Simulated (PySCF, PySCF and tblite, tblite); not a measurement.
**C₆H₇N₃: a path driven as a shift of bonds, and NMR exchange**

Aim: the barrier and rate of a shift of bonds in C₆H₇N₃ (`CCc1cc(C#N)[nH]n1`), and what it does to NMR lines.

Programs: PySCF 2.14.0 with density-fitted response routines of our own, and tblite 0.8.0. All values are computed, except where a source is named. Atoms count from 0 throughout.

## 1. The starting structure

16 atoms, charge 0, multiplicity 1; geometry from: force field or distance geometry start.

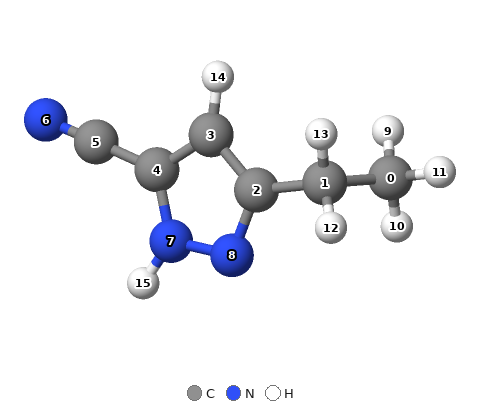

The starting geometry (carbon grey, nitrogen blue, hydrogen white), atoms numbered.

## 2. GFN2-xTB relaxation, start minimum

The job: settings as JSON, then the geometry in Å.

```
{"job": {"xc": "GFN2-xTB", "basis": "xTB", "kind": "relax"}, "charge": 0, "multiplicity": 1}
C     -2.373500    -0.463000     0.758100
C     -1.616000     0.517000    -0.129800
C     -0.147700     0.182900    -0.182200
C      0.879100     0.670200     0.644700
C      2.020900     0.062600     0.183600
C      3.353200     0.173000     0.626700
N      4.460500     0.250900     0.979200
N      1.638500    -0.700900    -0.873400
N      0.316500    -0.653400    -1.120000
H     -2.005800    -0.453400     1.790500
H     -2.305500    -1.486500     0.378100
H     -3.445900    -0.192000     0.788300
H     -2.044100     0.508800    -1.119800
H     -1.734900     1.529100     0.266200
H      0.792500     1.354500     1.489500
H      2.204800    -1.290900    -1.461900
```

Started as:

```sh
$ OMP_NUM_THREADS=1 python ens_run.py task.json out
```

The driver reads the study from task.json and runs its stages one after another.

The program printed:

```text
step      E/eV     max force
  0    -683.81636    2.155
  1    -683.78552    6.222
  2    -683.88443    1.296
  3    -683.90441    0.638
  4    -683.91270    0.160
  5    -683.91443    0.147
  6    -683.91605    0.096
  7    -683.91678    0.102
  8    -683.91762    0.061
  9    -683.91797    0.038
 10    -683.91813    0.028
 11    -683.91824    0.021
 12    -683.91835    0.027
 13    -683.91846    0.024
 14    -683.91859    0.025
 15    -683.91871    0.027
 16    -683.91885    0.027
 17    -683.91899    0.027
 18    -683.91911    0.023
 19    -683.91923    0.025
 20    -683.91933    0.028
 21    -683.91942    0.025
 22    -683.91951    0.025
 23    -683.91960    0.020
 24    -683.91967    0.020
 25    -683.91974    0.019
 26    -683.91980    0.019
 27    -683.91986    0.020
 28    -683.91990    0.018
 29    -683.91994    0.018
 30    -683.91997    0.017
 31    -683.92001    0.019
 32    -683.92006    0.017
 33    -683.92010    0.015
 34    -683.92014    0.017
 35    -683.92018    0.021
 36    -683.92025    0.026
 37    -683.92032    0.023
 38    -683.92038    0.019
 39    -683.92043    0.018
 40    -683.92047    0.018
 41    -683.92052    0.017
 42    -683.92057    0.016
 43    -683.92061    0.018
 44    -683.92065    0.016
 45    -683.92067    0.010
 46    -683.92069    0.009
 47    -683.92069    0.007
 48    -683.92070    0.006
 49    -683.92071    0.007
 50    -683.92072    0.009
 51    -683.92073    0.009
 52    -683.92074    0.010
 53    -683.92076    0.011
 54    -683.92078    0.013
 55    -683.92079    0.015
 56    -683.92082    0.017
 57    -683.92086    0.021
 58    -683.92092    0.025
 59    -683.92100    0.023
 60    -683.92110    0.027
 61    -683.92121    0.032
 62    -683.92138    0.048
 63    -683.92162    0.056
 64    -683.92187    0.044
 65    -683.92203    0.128
 66    -683.92209    0.143
 67    -683.92226    0.035
 68    -683.92236    0.044
 69    -683.92250    0.066
 70    -683.92264    0.049
 71    -683.92274    0.028
 72    -683.92281    0.030
 73    -683.92295    0.045
 74    -683.92311    0.043
 75    -683.92324    0.030
 76    -683.92332    0.037
 77    -683.92339    0.024
 78    -683.92345    0.013
 79    -683.92347    0.012
 80    -683.92350    0.010
 81    -683.92351    0.009
 82    -683.92351    0.005
 83    -683.92352    0.004
 84    -683.92352    0.006
 85    -683.92352    0.005
 86    -683.92353    0.004
 87    -683.92353    0.004
 88    -683.92353    0.006
 89    -683.92354    0.009
 90    -683.92354    0.009
 91    -683.92355    0.006
 92    -683.92356    0.008
 93    -683.92357    0.006
 94    -683.92357    0.007
 95    -683.92358    0.005
 96    -683.92358    0.003
```

Gain 0.107 eV; displacement 0.19 Å root mean square.

## 3. Relaxed scan, to the middle

The job: settings as JSON, then the geometry in Å.

```
{"job": {"xc": "GFN2-xTB", "basis": "xTB", "coordinate": [["d", [15, 7], 1], ["d", [15, 8], -1]], "kind": "drive"}, "charge": 0, "multiplicity": 1}
C     -2.321022    -0.394536     0.853720
C     -1.634104     0.477158    -0.198647
C     -0.173180     0.194629    -0.254017
C      0.809183     0.563819     0.680753
C      1.989995     0.035517     0.182079
C      3.293945     0.085900     0.687248
N      4.361163     0.129400     1.106258
N      1.660534    -0.596818    -0.976869
N      0.368556    -0.503651    -1.240916
H     -1.896680    -0.212614     1.838676
H     -2.193572    -1.447080     0.612122
H     -3.384597    -0.172678     0.888631
H     -2.061374     0.275235    -1.181201
H     -1.789203     1.531068     0.043555
H      0.683637     1.132094     1.579244
H      2.279118    -1.088499    -1.602989
```

The program printed:

```text
point  coordinate     E/eV
  0     -0.911     -683.85541
  1     -0.793     -683.65177
  2     -0.663     -683.30588
  3     -0.511     -682.80601
  4     -0.274     -682.16238
  5     -0.001     -681.88325
```

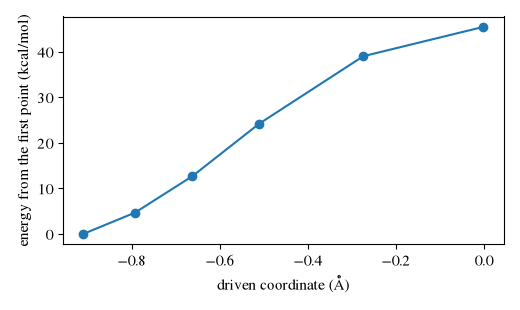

Energy along the scan.

## 4. Relaxed scan, from the middle, back

The job: settings as JSON, then the geometry in Å.

```
{"job": {"xc": "GFN2-xTB", "basis": "xTB", "coordinate": [["d", [15, 7], 1], ["d", [15, 8], -1]], "kind": "drive"}, "charge": 0, "multiplicity": 1}
C     -2.286177    -0.400474     0.808055
C     -1.557844     0.439909    -0.242525
C     -0.102209     0.129639    -0.228253
C      0.869885     0.572152     0.664520
C      2.060116    -0.025325     0.239376
C      3.343270     0.130393     0.793360
N      4.380866     0.280677     1.256705
N      1.815760    -0.838492    -0.802671
N      0.444733    -0.733208    -1.092057
H     -1.892153    -0.194054     1.800649
H     -2.152708    -1.458445     0.596599
H     -3.349045    -0.174669     0.803955
H     -1.956026     0.219473    -1.234143
H     -1.701304     1.501366    -0.028655
H      0.736895     1.204386     1.519087
H      1.338181    -0.629273    -1.870671
```

The program printed:

```text
point  coordinate     E/eV
  0     -0.206     -682.04077
  1     -0.399     -682.47352
  2     -0.548     -682.93493
  3     -0.665     -683.30925
  4     -0.761     -683.57667
  5     -0.854     -683.77126
  6     -0.940     -683.88514
  7     -1.021     -683.92247
```

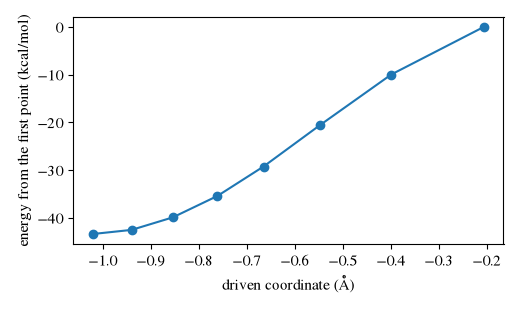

Energy along the scan.

## 5. Relaxed scan, from the middle, on

job is that of step 4.

The program printed:

```text
point  coordinate     E/eV
  0      0.205     -682.03842
  1      0.406     -682.51007
  2      0.551     -682.98264
  3      0.660     -683.33320
  4      0.758     -683.60009
  5      0.849     -683.78548
  6      0.936     -683.89467
  7      1.018     -683.92618
```

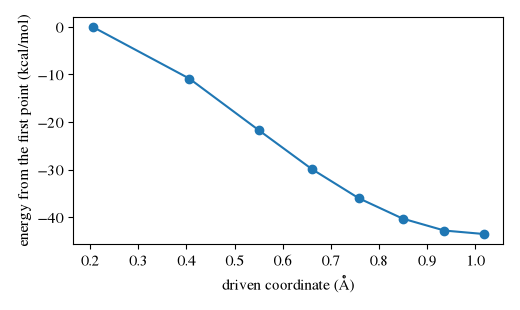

Energy along the scan.

## 6. Nudged elastic band, leg 1

The job: settings as JSON, then the geometry in Å.

```
{"job": {"xc": "GFN2-xTB", "basis": "xTB", "kind": "neb"}, "charge": 0, "multiplicity": 1}
C     -2.322424    -0.405822     0.846295
C     -1.637282     0.468085    -0.205423
C     -0.174688     0.193051    -0.256773
C      0.805055     0.575904     0.675275
C      1.989095     0.049371     0.182233
C      3.292412     0.111553     0.687904
N      4.358642     0.165495     1.108200
N      1.663823    -0.594968    -0.971266
N      0.371550    -0.511271    -1.236936
H     -1.906971    -0.214599     1.833256
H     -2.181997    -1.458005     0.610609
H     -3.388659    -0.195718     0.872695
H     -2.060982     0.262503    -1.188738
H     -1.798787     1.521411     0.034881
H      0.676158     1.151678     1.568538
H      2.285320    -1.088915    -1.592682
```

The program printed:

```text
image   E - E0 / eV
  0       0.0000
  1       0.4428
  2       2.0399
  3       0.9772
  4       0.1048
  5      -0.0037
  6      -0.0102
```

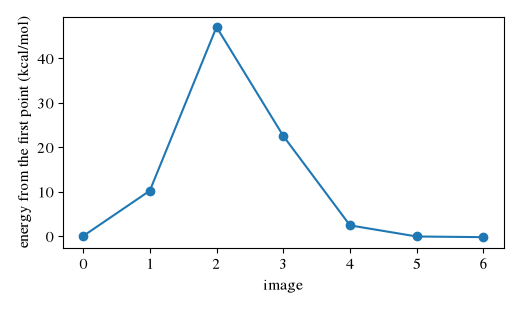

Energy along the band.

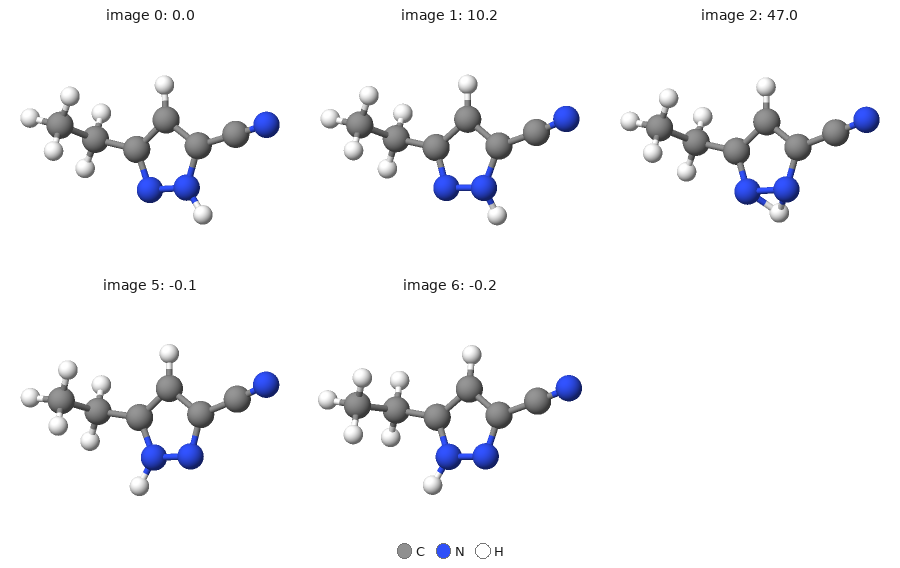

Images along the band, with energies in kcal/mol.

## 7. Saddle search, leg 1

The job: settings as JSON, then the geometry in Å.

```
{"job": {"xc": "GFN2-xTB", "basis": "xTB", "kind": "saddle"}, "charge": 0, "multiplicity": 1}
C     -2.294816    -0.403183     0.615963
C     -1.553445     0.437136    -0.425661
C     -0.097041     0.127703    -0.409341
C      0.878667     0.569076     0.479888
C      2.067118    -0.030871     0.052804
C      3.348531     0.126365     0.609851
N      4.380424     0.287056     1.082569
N      1.819426    -0.840126    -0.991249
N      0.447796    -0.734811    -1.275394
H     -1.914933    -0.197990     1.614198
H     -2.162954    -1.461953     0.407212
H     -3.356716    -0.172682     0.594486
H     -1.950279     0.219847    -1.418546
H     -1.699613     1.497905    -0.210697
H      0.750911     1.203791     1.332722
H      1.336925    -0.627264    -2.058805
```

The program printed:

```text
step      E/eV     max force
  0    -681.88369   0.0262
  1    -681.88388   0.0046
  2    -681.88388   0.0000
lowest wavenumbers (cm-1): -1620.0 27.4 97.4 130.9 180.6 205.2
```

Point group C1; 1 imaginary mode, 1620i cm⁻¹, carried by H15. Steps downhill from it reached both ends.

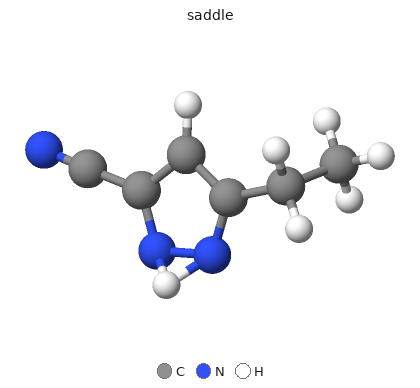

The saddle point.

## 8. DFT refinement, start: B3LYP-D3(BJ)/def2-SVP

The job: settings as JSON, then the geometry in Å.

```
{"job": {"xc": "B3LYP", "basis": "def2-SVP", "kind": "refine"}, "charge": 0, "multiplicity": 1}
C     -2.321022    -0.394536     0.853720
C     -1.634104     0.477158    -0.198647
C     -0.173180     0.194629    -0.254017
C      0.809183     0.563819     0.680753
C      1.989995     0.035517     0.182079
C      3.293945     0.085900     0.687248
N      4.361163     0.129400     1.106258
N      1.660534    -0.596818    -0.976869
N      0.368556    -0.503651    -1.240916
H     -1.896680    -0.212614     1.838676
H     -2.193572    -1.447080     0.612122
H     -3.384597    -0.172678     0.888631
H     -2.061374     0.275235    -1.181201
H     -1.789203     1.531068     0.043555
H      0.683637     1.132094     1.579244
H      2.279118    -1.088499    -1.602989
```

The program printed:

```text
step      E/eV     max force
  0    -10797.70301   1.8656
  1    -10797.77172   0.1271
  2    -10797.77243   0.0402
  3    -10797.77248   0.0117
```

Wall time 75 s (1 thread of Arm Neoverse V1, shared host); peak memory 0.64 GiB.

Gain 0.069 eV; displacement 0.05 Å root mean square.

**DFT refinement, saddle of leg 1: B3LYP-D3(BJ)/def2-SVP**

The job: settings as JSON, then the geometry in Å.

```
{"job": {"xc": "B3LYP", "basis": "def2-SVP", "kind": "refine"}, "charge": 0, "multiplicity": 1}
C     -2.298317    -0.397151     0.619192
C     -1.553074     0.431923    -0.428463
C     -0.096911     0.121613    -0.407878
C      0.875043     0.556969     0.488388
C      2.066658    -0.032995     0.056293
C      3.350073     0.127170     0.607420
N      4.385305     0.290526     1.071354
N      1.824049    -0.833159    -0.995565
N      0.452840    -0.729838    -1.281831
H     -1.921161    -0.181372     1.616205
H     -2.165260    -1.457959     0.421731
H     -3.360395    -0.167431     0.592174
H     -1.946788     0.206327    -1.420586
H     -1.697586     1.495187    -0.224413
H      0.743070     1.182215     1.347614
H      1.342453    -0.612026    -2.061632
```

The program printed:

```text
step      E/eV     max force
  0    -10795.32300   1.8465
  1    -10795.46400   0.5935
  2    -10795.47042   0.1527
  3    -10795.47090   0.1278
  4    -10795.47150   0.0453
  5    -10795.47153   0.0050
```

Run time: 1.8 min. Hardware: 1 thread of Arm Neoverse V1, shared host; peak memory 0.64 GiB.

Relaxing gained 0.149 eV and moved the atoms by 0.07 Å on average (rms).

## 9. DFT refinement, end: B3LYP-D3(BJ)/def2-SVP

The job: settings as JSON, then the geometry in Å.

```
{"job": {"xc": "B3LYP", "basis": "def2-SVP", "kind": "refine"}, "charge": 0, "multiplicity": 1}
C     -2.267430    -0.517188     0.601894
C     -1.469249     0.520975    -0.191483
C     -0.010747     0.236561    -0.127272
C      0.983350     0.734256     0.683443
C      2.151387     0.040274     0.290728
C      3.439945     0.204381     0.828878
N      4.472755     0.371745     1.296928
N      1.879952    -0.818040    -0.686687
N      0.584940    -0.687149    -0.920231
H     -1.962796    -0.510384     1.645659
H     -2.105014    -1.516550     0.203745
H     -3.329655    -0.293180     0.549652
H     -1.797318     0.515137    -1.234139
H     -1.654475     1.514230     0.219428
H      0.904794     1.483128     1.443824
H      0.149827    -1.248439    -1.636301
```

The program printed:

```text
step      E/eV     max force
  0    -10797.71475   1.8444
  1    -10797.79308   0.1466
  2    -10797.79317   0.1128
  3    -10797.79347   0.1227
  4    -10797.79405   0.0360
  5    -10797.79420   0.0109
```

Run time: 1.8 min. Hardware: 1 thread of Arm Neoverse V1, shared host; peak memory 0.64 GiB.

Relaxing gained 0.079 eV and moved the atoms by 0.07 Å on average (rms).

## 10. Shieldings, start: PBE0/pcSseg-1

The job: settings as JSON, then the geometry in Å.

```
{"job": {"kind": "nmr", "xc": "PBE0", "basis": "pcSseg-1", "pop": false}, "charge": 0, "multiplicity": 1}
C     -2.369894    -0.407520     0.839825
C     -1.639446     0.473637    -0.182051
C     -0.165418     0.203210    -0.239396
C      0.834151     0.590618     0.689321
C      2.014514     0.047679     0.190770
C      3.350841     0.096456     0.668200
N      4.447338     0.128765     1.050098
N      1.667662    -0.608469    -0.959567
N      0.366593    -0.523720    -1.227635
H     -1.979168    -0.247396     1.857289
H     -2.242932    -1.473918     0.596801
H     -3.448323    -0.184707     0.852501
H     -2.052069     0.305994    -1.188115
H     -1.802897     1.536823     0.060521
H      0.724583     1.182890     1.593571
H      2.286867    -1.111398    -1.584486
```

The program printed:

```text
coarse grid: 14048 points
cycle   1  E = -396.4380606224  dE =  1.513e+00  |g| = 5.612e-01  |ddm| = 3.894e+00
cycle   2  E = -396.2052778281  dE =  2.328e-01  |g| = 1.173e+00  |ddm| = 1.671e+00
cycle   3  E = -396.5132766386  dE = -3.080e-01  |g| = 1.493e-01  |ddm| = 1.133e+00
cycle   4  E = -396.5171587673  dE = -3.882e-03  |g| = 7.755e-02  |ddm| = 1.536e-01
cycle   5  E = -396.5183548135  dE = -1.196e-03  |g| = 2.753e-02  |ddm| = 8.233e-02
cycle   6  E = -396.5185209902  dE = -1.662e-04  |g| = 5.618e-03  |ddm| = 2.376e-02
cycle   7  E = -396.5185274123  dE = -6.422e-06  |g| = 1.986e-03  |ddm| = 5.882e-03
final grid: 137832 points
cycle   8  E = -396.5670932700  dE = -3.239e-05  |g| = 7.915e-03  |ddm| = 3.759e-02
cycle   9  E = -396.5670767029  dE =  1.657e-05  |g| = 1.173e-02  |ddm| = 1.669e-02
cycle  10  E = -396.5671068553  dE = -3.015e-05  |g| = 2.393e-03  |ddm| = 1.095e-02
cycle  11  E = -396.5671082469  dE = -1.392e-06  |g| = 4.032e-04  |ddm| = 2.268e-03
cycle  12  E = -396.5671082721  dE = -2.513e-08  |g| = 2.337e-04  |ddm| = 5.045e-04
cycle  13  E = -396.5671082828  dE = -1.069e-08  |g| = 7.492e-05  |ddm| = 2.237e-04
cycle  14  E = -396.5671082840  dE = -1.217e-09  |g| = 1.957e-05  |ddm| = 6.706e-05
cycle  15  E = -396.5671082841  dE = -8.060e-11  |g| = 7.451e-06  |ddm| = 2.066e-05
converged SCF energy = -396.5671082841

GIAO shielding tensors (ppm)
atom      isotropic    diamagn.    paramagn.     s11        s22        s33       span
  0 C      165.308     245.500     -80.192    153.268    158.990    183.667     30.400
  1 C      159.028     244.151     -85.123    146.155    157.962    172.966     26.811
  2 C       23.286     254.298    -231.012    -43.322     -8.012    121.193    164.515
  3 C       65.370     253.318    -187.948    -12.899     55.967    153.042    165.941
  4 C       64.620     252.615    -187.995     -6.785     65.276    135.367    142.152
  5 C       68.117     256.034    -187.917    -47.973    -40.684    293.009    340.982
  6 N      -69.950     339.282    -409.232   -248.103   -176.443    214.695    462.798
  7 N       38.614     327.349    -288.735    -70.562     67.222    119.183    189.745
  8 N      -91.713     324.666    -416.380   -357.131    -82.259    164.251    521.382
  9 H       30.108      29.143       0.965     25.608     29.374     35.342      9.734
 10 H       30.064      28.748       1.315     25.937     28.789     35.466      9.529
 11 H       29.929      26.629       3.300     25.812     26.668     37.308     11.496
 12 H       28.463      28.997      -0.534     23.824     27.637     33.928     10.104
 13 H       28.704      29.210      -0.506     24.565     27.501     34.046      9.481
 14 H       24.544      31.903      -7.359     21.964     24.189     27.479      5.515
 15 H       21.979      31.448      -9.470     16.591     23.334     26.011      9.420
```

It took 26 s on 1 thread of Arm Neoverse V1, shared host; peak memory 0.86 GiB.

In short: HOMO -7.76 eV, LUMO -1.35 eV; dipole 2.72 D.

## 11. Shieldings, saddle of leg 1: PBE0/pcSseg-1

The job: settings as JSON, then the geometry in Å.

```
{"job": {"kind": "nmr", "xc": "PBE0", "basis": "pcSseg-1", "pop": false}, "charge": 0, "multiplicity": 1}
C     -2.359570    -0.409725     0.595770
C     -1.553310     0.429580    -0.405883
C     -0.088963     0.111450    -0.376196
C      0.902398     0.564739     0.501165
C      2.091986    -0.035708     0.063717
C      3.414768     0.150683     0.569278
N      4.482057     0.324150     0.989817
N      1.841708    -0.898776    -0.950685
N      0.445384    -0.798554    -1.223526
H     -2.020996    -0.229663     1.628312
H     -2.243241    -1.483951     0.386078
H     -3.430569    -0.161273     0.540151
H     -1.922882     0.248651    -1.427162
H     -1.693037     1.501916    -0.194789
H      0.785236     1.239188     1.346552
H      1.349029    -0.552707    -2.042599
```

The program printed:

```text
coarse grid: 14048 points
cycle   1  E = -396.3640949410  dE =  1.469e+00  |g| = 5.291e-01  |ddm| = 3.898e+00
cycle   2  E = -396.1889485666  dE =  1.751e-01  |g| = 1.028e+00  |ddm| = 1.476e+00
cycle   3  E = -396.4269450765  dE = -2.380e-01  |g| = 1.875e-01  |ddm| = 1.051e+00
cycle   4  E = -396.4340347554  dE = -7.090e-03  |g| = 5.853e-02  |ddm| = 1.729e-01
cycle   5  E = -396.4346650701  dE = -6.303e-04  |g| = 2.744e-02  |ddm| = 7.462e-02
cycle   6  E = -396.4348234525  dE = -1.584e-04  |g| = 7.966e-03  |ddm| = 2.895e-02
cycle   7  E = -396.4348375906  dE = -1.414e-05  |g| = 1.407e-03  |ddm| = 7.681e-03
cycle   8  E = -396.4348380248  dE = -4.341e-07  |g| = 4.214e-04  |ddm| = 1.532e-03
final grid: 137832 points
cycle   9  E = -396.4848564102  dE = -3.847e-05  |g| = 6.536e-03  |ddm| = 3.595e-02
cycle  10  E = -396.4848550823  dE =  1.328e-06  |g| = 7.003e-03  |ddm| = 1.196e-02
cycle  11  E = -396.4848668919  dE = -1.181e-05  |g| = 1.331e-03  |ddm| = 6.129e-03
cycle  12  E = -396.4848672586  dE = -3.667e-07  |g| = 5.267e-04  |ddm| = 1.433e-03
cycle  13  E = -396.4848673157  dE = -5.716e-08  |g| = 1.179e-04  |ddm| = 4.859e-04
cycle  14  E = -396.4848673181  dE = -2.306e-09  |g| = 6.674e-05  |ddm| = 1.518e-04
cycle  15  E = -396.4848673190  dE = -9.824e-10  |g| = 1.851e-05  |ddm| = 6.287e-05
converged SCF energy = -396.4848673190

GIAO shielding tensors (ppm)
atom      isotropic    diamagn.    paramagn.     s11        s22        s33       span
  0 C      164.826     245.492     -80.666    153.291    157.484    183.703     30.412
  1 C      158.950     244.129     -85.179    143.842    161.272    171.737     27.895
  2 C        8.762     255.194    -246.432    -61.163    -31.424    118.872    180.035
  3 C       47.755     253.504    -205.750    -38.517     37.455    144.326    182.842
  4 C       40.694     254.081    -213.388    -51.495     50.327    123.249    174.744
  5 C       66.742     256.441    -189.699    -50.046    -42.379    292.651    342.698
  6 N      -66.811     338.969    -405.780   -235.689   -190.704    225.959    461.648
  7 N      -61.777     323.564    -385.341   -258.495    -97.506    170.669    429.165
  8 N      -59.792     321.363    -381.155   -257.051    -90.491    168.166    425.217
  9 H       30.013      29.208       0.805     25.478     29.193     35.370      9.892
 10 H       29.824      28.599       1.225     25.609     28.742     35.121      9.512
 11 H       29.824      26.681       3.142     25.812     26.490     37.169     11.357
 12 H       28.408      28.881      -0.473     23.856     27.523     33.843      9.986
 13 H       28.632      29.498      -0.866     24.393     27.434     34.070      9.677
 14 H       23.731      32.487      -8.755     21.091     22.691     27.413      6.322
 15 H       18.081      25.351      -7.269      5.875     23.529     24.840     18.966
```

Run time: 25 s. Hardware: 1 thread of Arm Neoverse V1, shared host; peak memory 0.86 GiB.

This run: HOMO -8.20 eV, LUMO -1.60 eV; dipole 5.13 D.

(Part 1 of 2 ends here.)
